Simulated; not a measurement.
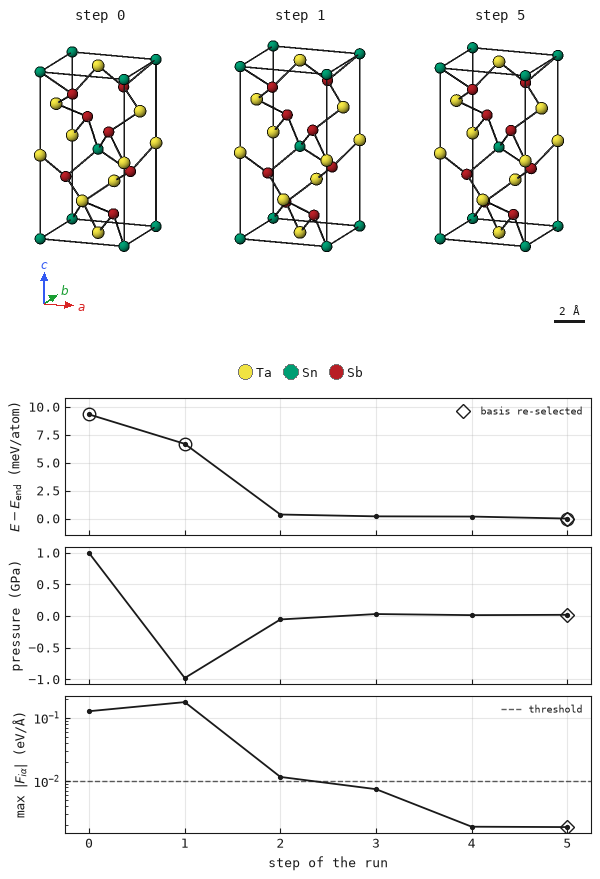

Frames of a relaxation of crystalline Ta2SnSb4 (built on the Al2ZnS4-82 type type), marked on the history of the run. A ball-and-stick model of the conventional cell (2 times the calculation's cell), seen slightly off an axis. Lengths and directions refer to the drawn axes.

Theory: DFT, r2SCAN+rVV10, plane waves, PAW. (plane-wave cutoff 500 eV; k-point mesh 6 × 6 × 6; occupations fermi dirac; smearing width 0.03 eV; no spin polarisation; cell and atoms relaxed; force threshold 0.01 eV/Å; at most 120 steps)

What happens along the run?

Answer. After 4 accepted moves (5 points after the start) the energy has fallen by 9.3 meV per atom. The largest force component goes from 0.13 to 0.0019 eV/Å. Pressure: 1.00 GPa at the start and 0.02 GPa at the end. The SCF was repeated once at an unchanged geometry on a basis and grid sized afresh for the cell, which shifted the energy by 0.2 meV per atom at most. The largest moves relative to the cell, 0.12 Å, are those of Sb atoms. Ta and Sn stay in place. The volume changes by +5.6 %, with a = b 6.119 → 6.216 Å (+1.6 %), c 11.716 → 11.987 Å (+2.3 %). Among the angles between lasting bonds that change: Sb–Ta–Sb 127.6° → 122.8°, Ta–Sb–Ta 104.4° → 107.2°, Ta–Sb–Sn 98.4° → 101.1°. The space group stays I-4 (No. 82). Cost: 3.5 min on 4 threads of AMD EPYC 7R43 64-Core Processor (Zen 3), on a shared host, peak memory 1.9 GiB. From step 0 to 1: Sb atoms move most (0.20 Å), volume +10.0 %, energy −2.6 meV per atom. From step 1 to 5: Sb atoms move most (0.08 Å), volume −4.0 %, energy −6.7 meV per atom.

```
step  E − E(0), meV/atom  largest force component, eV/Å  pressure, GPa  volume, Å³/atom                      note
   0                0.00                         0.1280           1.00           31.337                          
   1               -2.63                         0.1782          -0.98           34.456                          
   2               -8.96                         0.0117          -0.05           33.286                          
   3               -9.13                         0.0075           0.03           33.085                          
   4               -9.15                         0.0019           0.01           33.087                          
   5               -9.33                         0.0019           0.02           33.087  same geometry, new basis
```
